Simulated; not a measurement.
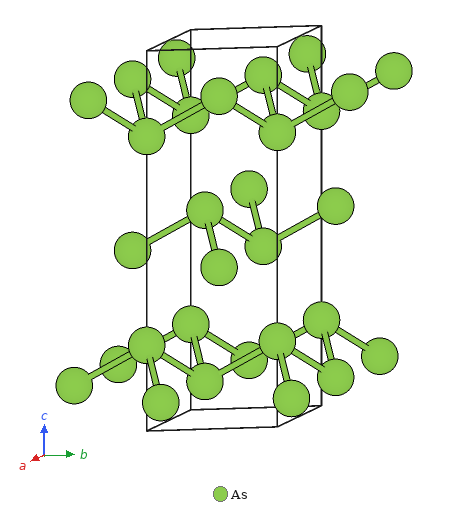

View slightly off an axis, drawn as a ball-and-stick model. The wireframe shows the conventional unit cell. Outside the box, the atoms bonded to those within are drawn.

Cell constants: a = 3.75 Å, b = 3.75 Å, c = 10.88 Å, α = 90.00°, β = 90.00°, γ = 120.00°.

The composition is As.

**What lattice type does the structure have?**

Rhombohedral (trigonal R) lattice; the crystal system is trigonal.

**What is the Hermann-Mauguin symbol of the space group?**

R-3m (No. 166), with As on 6c.

**Give the prototype.**

Α-arsenic (A7) type.

**What is the coordination of As?**

Three As in a trigonal pyramidal arrangement at about 2.5 Å.

**How far does the bonding extend?**

The contacts within bonding distance build As layers parallel to (001).

Its origin is a structure type known for this element. Earlier steps of the study may have refined or changed the cell and positions. It went into a calculation with the program.

Run time: the HSE06 single point behind this (2 atoms in its input) took 2.3 min (wall time) on 4 threads (processor not recorded). The program was a development build.
